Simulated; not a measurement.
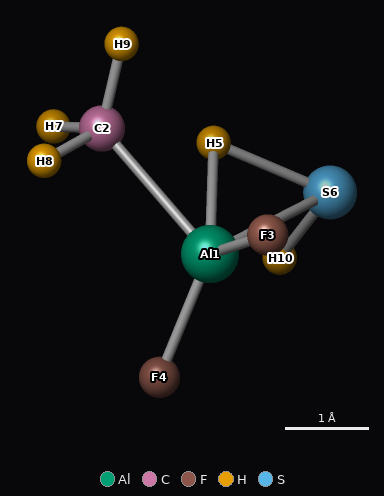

**Figure 1.** The input geometry (ball-and-stick view, seen at a tilt; atoms are numbered from 1 in the order of the input). Sticks mark near contacts. Bond lengths as drawn: Al–C 2.07 Å, Al–F 1.67 Å, Al–H 1.87 Å, Al–S 2.39 Å, C–H 1.10 to 1.11 Å and H–S 1.36 to 1.61 Å.

## Molecular dynamics, with input and output: CH$_{5}$AlF$_{2}$S (part 1 of 3)

- system: CH$_{5}$AlF$_{2}$S
- method: UKS PBE-D4/6-31G*

It belongs to a series of runs on one base structure; here: dynamics from the highest image of the converged band. Figures and captions count atoms from 1; the log counts them from 0 in places.

The input
```yaml
crystal:
  periodic: [false, false, false]
  atoms:
    - { symbol: Al, position_ang: [-1.006929, 0.308384, -0.09185] }
    - { symbol: C, position_ang: [0.568595, -0.986735, -0.430102] }
    - { symbol: F, position_ang: [-1.785353, 0.705479, -1.512927] }
    - { symbol: F, position_ang: [-1.899163, -0.128762, 1.25117] }
    - { symbol: H, position_ang: [0.841371, 0.508882, 0.058811] }
    - { symbol: S, position_ang: [0.549392, 2.01918, 0.519432] }
    - { symbol: H, position_ang: [1.197436, -1.393507, 0.379102] }
    - { symbol: H, position_ang: [-0.164848, -1.795851, -0.653109] }
    - { symbol: H, position_ang: [1.171008, -0.872935, -1.346079] }
    - { symbol: H, position_ang: [0.528491, 1.635864, 1.825752] }
magnetization:
  spin_polarized: true
basis:
  gaussian: { orbitals: "6-31G*" }
hamiltonian:
  xc: pbe
  dispersion: d4
md:
  timestep: 0.5
  n_steps: 200
  ensemble: nve
  temperature: 300.0
  initial_velocities: maxwell_boltzmann
  seed: 2938
```

Run as:
```bash
dft run input.yaml --threads 2 --pin off --max-ram 3072MiB --backend cpu --events-out ev --progress --plain --runs-dir out
```

The program's output
```
Engine: dft, aarch64-unknown-linux-gnu
Functional definition: PBE
  parameter kappa = 0.804
  parameter beta = 0.06672455060314922
  exchange = pbe_x(kappa = kappa, mu = beta*pi^2/3)
  correlation = pbe_c(beta = beta)
1065 factors; their error is unknown
mean field evaluation 1: about -23963.0149 eV, gradient 4.8e1 eV
mean field evaluation 2: about -23938.2436 eV, gradient 9.2e1 eV
mean field evaluation 4: about -23972.0392 eV, gradient 4.2e0 eV
mean field evaluation 8: about -23972.0685 eV, gradient 1.5e-1 eV
mean field evaluation 16: about -23972.0686 eV, gradient 1.5e-5 eV
mean field -23972.06862499 eV, -880.9572731167 hartree, gradient 1.5e-5 eV, S^2 0.000000; 0 other end points of the search recorded, 0 dependent functions left out
the calculation of the forces begins
reference -23972.06867236 eV, -880.9572748576 hartree; 29, 29 occupied and 64, 64 virtual orbitals, 1065 factors
md step     0: t =     0.00 fs  T =   300.0 K  F+E_penalty+E_count = -23972.27495214 eV  E_kin = 0.310224 eV  conserved = -23971.96472814 eV  (30 SCF iters)
these checks for a lower state are left out or cut short: starts, cluster_reference, orbital_swaps, neighbouring_geometries, increment
1065 factors; their error is unknown
mean field -23972.06258436 eV, -880.9570511275 hartree, gradient 1.4e-5 eV, S^2 0.000000; 0 other end points of the search recorded, 0 dependent functions left out
the calculation of the forces begins
reference -23972.06263181 eV, -880.9570528715 hartree; 29, 29 occupied and 64, 64 virtual orbitals, 1065 factors
md step     1: t =     0.50 fs  T =   294.3 K  F+E_penalty+E_count = -23972.26899926 eV  E_kin = 0.304325 eV  conserved = -23971.96467434 eV  (31 SCF iters, 3 dispersion substeps)
[... from here on the SCF iterations and repeated set-up lines of each step are left out, up to the last step ...]
md step     2: t =     1.00 fs  T =   278.3 K  F+E_penalty+E_count = -23972.25226422 eV  E_kin = 0.287833 eV  conserved = -23971.96443088 eV  (31 SCF iters, 3 dispersion substeps)
md step     3: t =     1.50 fs  T =   255.9 K  F+E_penalty+E_count = -23972.22870589 eV  E_kin = 0.264646 eV  conserved = -23971.96405952 eV  (31 SCF iters, 3 dispersion substeps)
md step     4: t =     2.00 fs  T =   232.6 K  F+E_penalty+E_count = -23972.20418820 eV  E_kin = 0.240493 eV  conserved = -23971.96369475 eV  (31 SCF iters, 3 dispersion substeps)
md step     5: t =     2.50 fs  T =   213.6 K  F+E_penalty+E_count = -23972.18439610 eV  E_kin = 0.220908 eV  conserved = -23971.96348809 eV  (31 SCF iters, 3 dispersion substeps)
md step     6: t =     3.00 fs  T =   202.1 K  F+E_penalty+E_count = -23972.17254099 eV  E_kin = 0.209018 eV  conserved = -23971.96352278 eV  (31 SCF iters, 3 dispersion substeps)
md step     7: t =     3.50 fs  T =   197.6 K  F+E_penalty+E_count = -23972.16811606 eV  E_kin = 0.204355 eV  conserved = -23971.96376102 eV  (32 SCF iters, 3 dispersion substeps)
md step     8: t =     4.00 fs  T =   196.7 K  F+E_penalty+E_count = -23972.16745733 eV  E_kin = 0.203386 eV  conserved = -23971.96407099 eV  (32 SCF iters, 3 dispersion substeps)
md step     9: t =     4.50 fs  T =   194.8 K  F+E_penalty+E_count = -23972.16572394 eV  E_kin = 0.201415 eV  conserved = -23971.96430903 eV  (31 SCF iters, 3 dispersion substeps)
md step    10: t =     5.00 fs  T =   188.3 K  F+E_penalty+E_count = -23972.15910429 eV  E_kin = 0.194716 eV  conserved = -23971.96438850 eV  (31 SCF iters, 3 dispersion substeps)
md step    11: t =     5.50 fs  T =   175.9 K  F+E_penalty+E_count = -23972.14618853 eV  E_kin = 0.181886 eV  conserved = -23971.96430209 eV  (31 SCF iters, 3 dispersion substeps)
md step    12: t =     6.00 fs  T =   158.7 K  F+E_penalty+E_count = -23972.12815661 eV  E_kin = 0.164058 eV  conserved = -23971.96409851 eV  (32 SCF iters, 3 dispersion substeps)
md step    13: t =     6.50 fs  T =   139.5 K  F+E_penalty+E_count = -23972.10807770 eV  E_kin = 0.144230 eV  conserved = -23971.96384797 eV  (32 SCF iters, 3 dispersion substeps)
md step    14: t =     7.00 fs  T =   122.1 K  F+E_penalty+E_count = -23972.08982918 eV  E_kin = 0.126212 eV  conserved = -23971.96361668 eV  (32 SCF iters, 3 dispersion substeps)
md step    15: t =     7.50 fs  T =   109.8 K  F+E_penalty+E_count = -23972.07704026 eV  E_kin = 0.113585 eV  conserved = -23971.96345494 eV  (26 SCF iters, 3 dispersion substeps)
md step    16: t =     8.00 fs  T =   105.3 K  F+E_penalty+E_count = -23972.07226995 eV  E_kin = 0.108876 eV  conserved = -23971.96339425 eV  (25 SCF iters, 3 dispersion substeps)
md step    17: t =     8.50 fs  T =   109.3 K  F+E_penalty+E_count = -23972.07648368 eV  E_kin = 0.113036 eV  conserved = -23971.96344725 eV  (25 SCF iters, 3 dispersion substeps)
md step    18: t =     9.00 fs  T =   121.1 K  F+E_penalty+E_count = -23972.08883388 eV  E_kin = 0.125224 eV  conserved = -23971.96360991 eV  (25 SCF iters, 3 dispersion substeps)
md step    19: t =     9.50 fs  T =   138.2 K  F+E_penalty+E_count = -23972.10673839 eV  E_kin = 0.142880 eV  conserved = -23971.96385806 eV  (31 SCF iters, 3 dispersion substeps)
md step    20: t =    10.00 fs  T =   156.8 K  F+E_penalty+E_count = -23972.12628368 eV  E_kin = 0.162137 eV  conserved = -23971.96414688 eV  (32 SCF iters, 3 dispersion substeps)
md step    21: t =    10.50 fs  T =   172.7 K  F+E_penalty+E_count = -23972.14296832 eV  E_kin = 0.178559 eV  conserved = -23971.96440980 eV  (32 SCF iters, 3 dispersion substeps)
md step    22: t =    11.00 fs  T =   182.0 K  F+E_penalty+E_count = -23972.15276253 eV  E_kin = 0.188193 eV  conserved = -23971.96457003 eV  (33 SCF iters, 3 dispersion substeps)
md step    23: t =    11.50 fs  T =   182.5 K  F+E_penalty+E_count = -23972.15330674 eV  E_kin = 0.188745 eV  conserved = -23971.96456195 eV  (33 SCF iters, 3 dispersion substeps)
md step    24: t =    12.00 fs  T =   174.6 K  F+E_penalty+E_count = -23972.14488471 eV  E_kin = 0.180517 eV  conserved = -23971.96436771 eV  (33 SCF iters, 3 dispersion substeps)
md step    25: t =    12.50 fs  T =   161.1 K  F+E_penalty+E_count = -23972.13064222 eV  E_kin = 0.166597 eV  conserved = -23971.96404512 eV  (33 SCF iters, 3 dispersion substeps)
md step    26: t =    13.00 fs  T =   146.9 K  F+E_penalty+E_count = -23972.11564876 eV  E_kin = 0.151927 eV  conserved = -23971.96372168 eV  (33 SCF iters, 3 dispersion substeps)
md step    27: t =    13.50 fs  T =   136.7 K  F+E_penalty+E_count = -23972.10492726 eV  E_kin = 0.141388 eV  conserved = -23971.96353927 eV  (32 SCF iters, 3 dispersion substeps)
md step    28: t =    14.00 fs  T =   133.2 K  F+E_penalty+E_count = -23972.10130783 eV  E_kin = 0.137735 eV  conserved = -23971.96357314 eV  (24 SCF iters, 3 dispersion substeps)
md step    29: t =    14.50 fs  T =   135.9 K  F+E_penalty+E_count = -23972.10429134 eV  E_kin = 0.140504 eV  conserved = -23971.96378748 eV  (32 SCF iters, 3 dispersion substeps)
md step    30: t =    15.00 fs  T =   141.7 K  F+E_penalty+E_count = -23972.11057049 eV  E_kin = 0.146507 eV  conserved = -23971.96406392 eV  (32 SCF iters, 3 dispersion substeps)
md step    31: t =    15.50 fs  T =   146.5 K  F+E_penalty+E_count = -23972.11580393 eV  E_kin = 0.151528 eV  conserved = -23971.96427559 eV  (33 SCF iters, 3 dispersion substeps)
md step    32: t =    16.00 fs  T =   147.2 K  F+E_penalty+E_count = -23972.11656325 eV  E_kin = 0.152215 eV  conserved = -23971.96434839 eV  (33 SCF iters, 3 dispersion substeps)
md step    33: t =    16.50 fs  T =   142.4 K  F+E_penalty+E_count = -23972.11152983 eV  E_kin = 0.147254 eV  conserved = -23971.96427590 eV  (33 SCF iters)
md step    34: t =    17.00 fs  T =   133.0 K  F+E_penalty+E_count = -23972.10166599 eV  E_kin = 0.137567 eV  conserved = -23971.96409901 eV  (33 SCF iters)
md step    35: t =    17.50 fs  T =   121.6 K  F+E_penalty+E_count = -23972.08962343 eV  E_kin = 0.125745 eV  conserved = -23971.96387807 eV  (31 SCF iters)
md step    36: t =    18.00 fs  T =   111.4 K  F+E_penalty+E_count = -23972.07881751 eV  E_kin = 0.115147 eV  conserved = -23971.96367047 eV  (31 SCF iters)
md step    37: t =    18.50 fs  T =   105.4 K  F+E_penalty+E_count = -23972.07251203 eV  E_kin = 0.108992 eV  conserved = -23971.96352036 eV  (31 SCF iters)
md step    38: t =    19.00 fs  T =   106.0 K  F+E_penalty+E_count = -23972.07309372 eV  E_kin = 0.109638 eV  conserved = -23971.96345607 eV  (25 SCF iters)
md step    39: t =    19.50 fs  T =   114.2 K  F+E_penalty+E_count = -23972.08159752 eV  E_kin = 0.118107 eV  conserved = -23971.96349013 eV  (31 SCF iters)
md step    40: t =    20.00 fs  T =   129.5 K  F+E_penalty+E_count = -23972.09749441 eV  E_kin = 0.133875 eV  conserved = -23971.96361917 eV  (31 SCF iters)
md step    41: t =    20.50 fs  T =   149.8 K  F+E_penalty+E_count = -23972.11875009 eV  E_kin = 0.154928 eV  conserved = -23971.96382216 eV  (31 SCF iters)
md step    42: t =    21.00 fs  T =   172.2 K  F+E_penalty+E_count = -23972.14217664 eV  E_kin = 0.178119 eV  conserved = -23971.96405803 eV  (31 SCF iters)
md step    43: t =    21.50 fs  T =   193.2 K  F+E_penalty+E_count = -23972.16409584 eV  E_kin = 0.199827 eV  conserved = -23971.96426834 eV  (31 SCF iters)
md step    44: t =    22.00 fs  T =   209.7 K  F+E_penalty+E_count = -23972.18126746 eV  E_kin = 0.216880 eV  conserved = -23971.96438784 eV  (31 SCF iters)
md step    45: t =    22.50 fs  T =   220.0 K  F+E_penalty+E_count = -23972.19190198 eV  E_kin = 0.227536 eV  conserved = -23971.96436571 eV  (31 SCF iters)
md step    46: t =    23.00 fs  T =   224.6 K  F+E_penalty+E_count = -23972.19640577 eV  E_kin = 0.232208 eV  conserved = -23971.96419759 eV  (31 SCF iters)
md step    47: t =    23.50 fs  T =   225.8 K  F+E_penalty+E_count = -23972.19740579 eV  E_kin = 0.233461 eV  conserved = -23971.96394462 eV  (31 SCF iters)
md step    48: t =    24.00 fs  T =   227.3 K  F+E_penalty+E_count = -23972.19879365 eV  E_kin = 0.235076 eV  conserved = -23971.96371780 eV  (31 SCF iters)
md step    49: t =    24.50 fs  T =   232.5 K  F+E_penalty+E_count = -23972.20404567 eV  E_kin = 0.240422 eV  conserved = -23971.96362378 eV  (30 SCF iters)
md step    50: t =    25.00 fs  T =   242.7 K  F+E_penalty+E_count = -23972.21463501 eV  E_kin = 0.250933 eV  conserved = -23971.96370185 eV  (29 SCF iters)
md step    51: t =    25.50 fs  T =   256.8 K  F+E_penalty+E_count = -23972.22944033 eV  E_kin = 0.265536 eV  conserved = -23971.96390406 eV  (31 SCF iters)
md step    52: t =    26.00 fs  T =   272.0 K  F+E_penalty+E_count = -23972.24544851 eV  E_kin = 0.281318 eV  conserved = -23971.96413096 eV  (31 SCF iters)
md step    53: t =    26.50 fs  T =   285.2 K  F+E_penalty+E_count = -23972.25923438 eV  E_kin = 0.294941 eV  conserved = -23971.96429340 eV  (31 SCF iters)
md step    54: t =    27.00 fs  T =   294.0 K  F+E_penalty+E_count = -23972.26833707 eV  E_kin = 0.303989 eV  conserved = -23971.96434817 eV  (30 SCF iters)
md step    55: t =    27.50 fs  T =   297.5 K  F+E_penalty+E_count = -23972.27195912 eV  E_kin = 0.307659 eV  conserved = -23971.96430010 eV  (30 SCF iters)
md step    56: t =    28.00 fs  T =   296.6 K  F+E_penalty+E_count = -23972.27093585 eV  E_kin = 0.306755 eV  conserved = -23971.96418118 eV  (30 SCF iters)
md step    57: t =    28.50 fs  T =   293.2 K  F+E_penalty+E_count = -23972.26726462 eV  E_kin = 0.303236 eV  conserved = -23971.96402892 eV  (30 SCF iters)
md step    58: t =    29.00 fs  T =   289.8 K  F+E_penalty+E_count = -23972.26351397 eV  E_kin = 0.299639 eV  conserved = -23971.96387473 eV  (31 SCF iters)
md step    59: t =    29.50 fs  T =   288.7 K  F+E_penalty+E_count = -23972.26229669 eV  E_kin = 0.298553 eV  conserved = -23971.96374329 eV  (30 SCF iters)
md step    60: t =    30.00 fs  T =   292.2 K  F+E_penalty+E_count = -23972.26584425 eV  E_kin = 0.302189 eV  conserved = -23971.96365495 eV  (30 SCF iters)
md step    61: t =    30.50 fs  T =   301.7 K  F+E_penalty+E_count = -23972.27565351 eV  E_kin = 0.312025 eV  conserved = -23971.96362893 eV  (31 SCF iters)
md step    62: t =    31.00 fs  T =   317.7 K  F+E_penalty+E_count = -23972.29217883 eV  E_kin = 0.328499 eV  conserved = -23971.96367995 eV  (29 SCF iters)
md step    63: t =    31.50 fs  T =   339.2 K  F+E_penalty+E_count = -23972.31461247 eV  E_kin = 0.350801 eV  conserved = -23971.96381109 eV  (29 SCF iters)
md step    64: t =    32.00 fs  T =   364.4 K  F+E_penalty+E_count = -23972.34086465 eV  E_kin = 0.376859 eV  conserved = -23971.96400539 eV  (29 SCF iters)
md step    65: t =    32.50 fs  T =   390.4 K  F+E_penalty+E_count = -23972.36787323 eV  E_kin = 0.403654 eV  conserved = -23971.96421945 eV  (29 SCF iters)
md step    66: t =    33.00 fs  T =   413.8 K  F+E_penalty+E_count = -23972.39230361 eV  E_kin = 0.427912 eV  conserved = -23971.96439125 eV  (30 SCF iters, 3 dispersion substeps)
md step    67: t =    33.50 fs  T =   432.3 K  F+E_penalty+E_count = -23972.41150952 eV  E_kin = 0.447047 eV  conserved = -23971.96446206 eV  (30 SCF iters, 3 dispersion substeps)
md step    68: t =    34.00 fs  T =   444.9 K  F+E_penalty+E_count = -23972.42441857 eV  E_kin = 0.460014 eV  conserved = -23971.96440500 eV  (30 SCF iters, 3 dispersion substeps)
md step    69: t =    34.50 fs  T =   452.2 K  F+E_penalty+E_count = -23972.43190755 eV  E_kin = 0.467660 eV  conserved = -23971.96424749 eV  (29 SCF iters, 3 dispersion substeps)
md step    70: t =    35.00 fs  T =   456.7 K  F+E_penalty+E_count = -23972.43637607 eV  E_kin = 0.472314 eV  conserved = -23971.96406199 eV  (29 SCF iters, 3 dispersion substeps)
md step    71: t =    35.50 fs  T =   461.0 K  F+E_penalty+E_count = -23972.44064772 eV  E_kin = 0.476717 eV  conserved = -23971.96393062 eV  (29 SCF iters, 3 dispersion substeps)
md step    72: t =    36.00 fs  T =   466.9 K  F+E_penalty+E_count = -23972.44674200 eV  E_kin = 0.482843 eV  conserved = -23971.96389925 eV  (29 SCF iters, 3 dispersion substeps)
md step    73: t =    36.50 fs  T =   475.0 K  F+E_penalty+E_count = -23972.45517566 eV  E_kin = 0.491218 eV  conserved = -23971.96395812 eV  (29 SCF iters, 3 dispersion substeps)
md step    74: t =    37.00 fs  T =   484.5 K  F+E_penalty+E_count = -23972.46509265 eV  E_kin = 0.501036 eV  conserved = -23971.96405707 eV  (30 SCF iters, 3 dispersion substeps)
md step    75: t =    37.50 fs  T =   494.0 K  F+E_penalty+E_count = -23972.47500315 eV  E_kin = 0.510861 eV  conserved = -23971.96414167 eV  (30 SCF iters, 3 dispersion substeps)
md step    76: t =    38.00 fs  T =   502.3 K  F+E_penalty+E_count = -23972.48362020 eV  E_kin = 0.519443 eV  conserved = -23971.96417751 eV  (29 SCF iters, 3 dispersion substeps)
md step    77: t =    38.50 fs  T =   508.9 K  F+E_penalty+E_count = -23972.49039920 eV  E_kin = 0.526241 eV  conserved = -23971.96415831 eV  (30 SCF iters, 3 dispersion substeps)
md step    78: t =    39.00 fs  T =   514.0 K  F+E_penalty+E_count = -23972.49565991 eV  E_kin = 0.531564 eV  conserved = -23971.96409617 eV  (29 SCF iters, 3 dispersion substeps)
md step    79: t =    39.50 fs  T =   518.7 K  F+E_penalty+E_count = -23972.50040225 eV  E_kin = 0.536390 eV  conserved = -23971.96401259 eV  (30 SCF iters, 3 dispersion substeps)
md step    80: t =    40.00 fs  T =   524.2 K  F+E_penalty+E_count = -23972.50596954 eV  E_kin = 0.542040 eV  conserved = -23971.96392963 eV  (30 SCF iters, 3 dispersion substeps)
md step    81: t =    40.50 fs  T =   531.7 K  F+E_penalty+E_count = -23972.51368310 eV  E_kin = 0.549815 eV  conserved = -23971.96386783 eV  (32 SCF iters, 3 dispersion substeps)
md step    82: t =    41.00 fs  T =   542.2 K  F+E_penalty+E_count = -23972.52450637 eV  E_kin = 0.560663 eV  conserved = -23971.96384302 eV  (30 SCF iters, 3 dispersion substeps)
md step    83: t =    41.50 fs  T =   556.0 K  F+E_penalty+E_count = -23972.53877968 eV  E_kin = 0.574914 eV  conserved = -23971.96386526 eV  (30 SCF iters, 3 dispersion substeps)
md step    84: t =    42.00 fs  T =   572.6 K  F+E_penalty+E_count = -23972.55605496 eV  E_kin = 0.592118 eV  conserved = -23971.96393681 eV  (30 SCF iters, 3 dispersion substeps)
md step    85: t =    42.50 fs  T =   590.9 K  F+E_penalty+E_count = -23972.57506326 eV  E_kin = 0.611013 eV  conserved = -23971.96405075 eV  (30 SCF iters, 3 dispersion substeps)
md step    86: t =    43.00 fs  T =   608.9 K  F+E_penalty+E_count = -23972.59383967 eV  E_kin = 0.629650 eV  conserved = -23971.96418924 eV  (30 SCF iters, 3 dispersion substeps)
md step    87: t =    43.50 fs  T =   624.4 K  F+E_penalty+E_count = -23972.61002168 eV  E_kin = 0.645696 eV  conserved = -23971.96432568 eV  (30 SCF iters, 3 dispersion substeps)
md step    88: t =    44.00 fs  T =   635.2 K  F+E_penalty+E_count = -23972.62130177 eV  E_kin = 0.656875 eV  conserved = -23971.96442698 eV  (30 SCF iters, 3 dispersion substeps)
md step    89: t =    44.50 fs  T =   639.7 K  F+E_penalty+E_count = -23972.62597879 eV  E_kin = 0.661520 eV  conserved = -23971.96445843 eV  (30 SCF iters, 3 dispersion substeps)
md step    90: t =    45.00 fs  T =   637.4 K  F+E_penalty+E_count = -23972.62349598 eV  E_kin = 0.659096 eV  conserved = -23971.96439962 eV  (30 SCF iters, 3 dispersion substeps)
md step    91: t =    45.50 fs  T =   629.1 K  F+E_penalty+E_count = -23972.61476135 eV  E_kin = 0.650505 eV  conserved = -23971.96425649 eV  (30 SCF iters, 3 dispersion substeps)
md step    92: t =    46.00 fs  T =   616.9 K  F+E_penalty+E_count = -23972.60204040 eV  E_kin = 0.637971 eV  conserved = -23971.96406976 eV  (30 SCF iters, 3 dispersion substeps)
md step    93: t =    46.50 fs  T =   603.8 K  F+E_penalty+E_count = -23972.58831164 eV  E_kin = 0.624407 eV  conserved = -23971.96390435 eV  (30 SCF iters, 3 dispersion substeps)
md step    94: t =    47.00 fs  T =   592.3 K  F+E_penalty+E_count = -23972.57625519 eV  E_kin = 0.612434 eV  conserved = -23971.96382076 eV  (30 SCF iters, 3 dispersion substeps)
md step    95: t =    47.50 fs  T =   583.6 K  F+E_penalty+E_count = -23972.56731843 eV  E_kin = 0.603475 eV  conserved = -23971.96384311 eV  (30 SCF iters, 3 dispersion substeps)
md step    96: t =    48.00 fs  T =   577.7 K  F+E_penalty+E_count = -23972.56133390 eV  E_kin = 0.597387 eV  conserved = -23971.96394701 eV  (30 SCF iters, 3 dispersion substeps)
md step    97: t =    48.50 fs  T =   573.2 K  F+E_penalty+E_count = -23972.55685985 eV  E_kin = 0.592783 eV  conserved = -23971.96407731 eV  (30 SCF iters, 3 dispersion substeps)
md step    98: t =    49.00 fs  T =   568.4 K  F+E_penalty+E_count = -23972.55199649 eV  E_kin = 0.587818 eV  conserved = -23971.96417874 eV  (31 SCF iters, 3 dispersion substeps)
md step    99: t =    49.50 fs  T =   561.9 K  F+E_penalty+E_count = -23972.54523649 eV  E_kin = 0.581020 eV  conserved = -23971.96421652 eV  (31 SCF iters, 3 dispersion substeps)
md step   100: t =    50.00 fs  T =   553.0 K  F+E_penalty+E_count = -23972.53602106 eV  E_kin = 0.571839 eV  conserved = -23971.96418244 eV  (31 SCF iters, 3 dispersion substeps)
md step   101: t =    50.50 fs  T =   542.3 K  F+E_penalty+E_count = -23972.52489992 eV  E_kin = 0.560812 eV  conserved = -23971.96408749 eV  (31 SCF iters, 3 dispersion substeps)
md step   102: t =    51.00 fs  T =   531.3 K  F+E_penalty+E_count = -23972.51337000 eV  E_kin = 0.549413 eV  conserved = -23971.96395669 eV  (31 SCF iters, 3 dispersion substeps)
md step   103: t =    51.50 fs  T =   521.9 K  F+E_penalty+E_count = -23972.50349663 eV  E_kin = 0.539676 eV  conserved = -23971.96382068 eV  (33 SCF iters, 3 dispersion substeps)
md step   104: t =    52.00 fs  T =   516.1 K  F+E_penalty+E_count = -23972.49742428 eV  E_kin = 0.533713 eV  conserved = -23971.96371140 eV  (31 SCF iters, 3 dispersion substeps)
```

The PBE-D4/6-31G* dynamics run behind this (10 atoms in its input) took 10 min on 2 threads of Arm Neoverse V1, with a peak memory of 0.16 GiB. The host was shared with other jobs. The program was a development build.
